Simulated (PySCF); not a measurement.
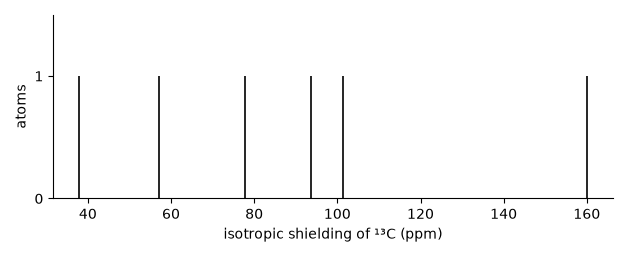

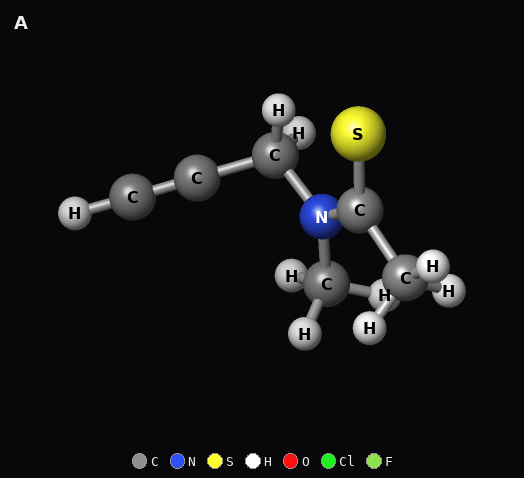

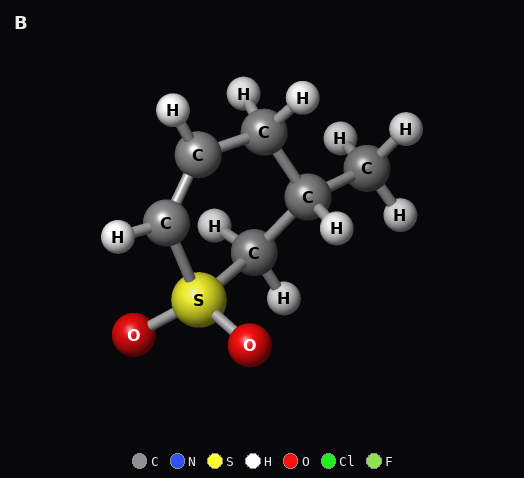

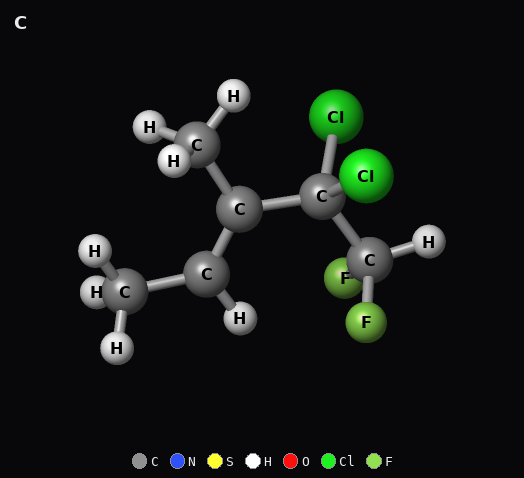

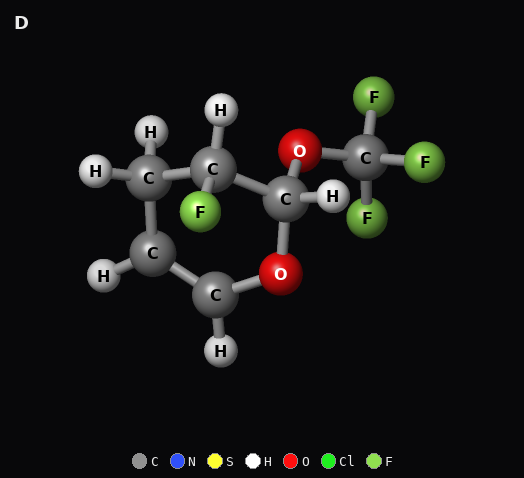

The sticks are computed shieldings of one of the molecules, for one fixed geometry (PBE0-D3(BJ)/def2-SVP) with near-equal lines merged to their mean. Low shielding means a high chemical shift. Method: GIAO PBE0/pcSseg-1 NMR shielding, non-relativistic, IEF-PCM acetonitrile (PySCF 2.14.0).

Which molecule gives this pattern?

Answer. D, `F[C@@H]1CC=CO[C@H]1OC(F)(F)F`. Its 6 C atoms give lines at 37.8, 57.1, 77.8, 93.6, 101.4, 160.1 ppm.

Time and hardware: 4 timed runs behind this (PBE0/pcSseg-1 NMR shielding; inputs of 17 to 19 atoms) needed 46 s to 2.3 min of wall time each, on one thread (processor not recorded).
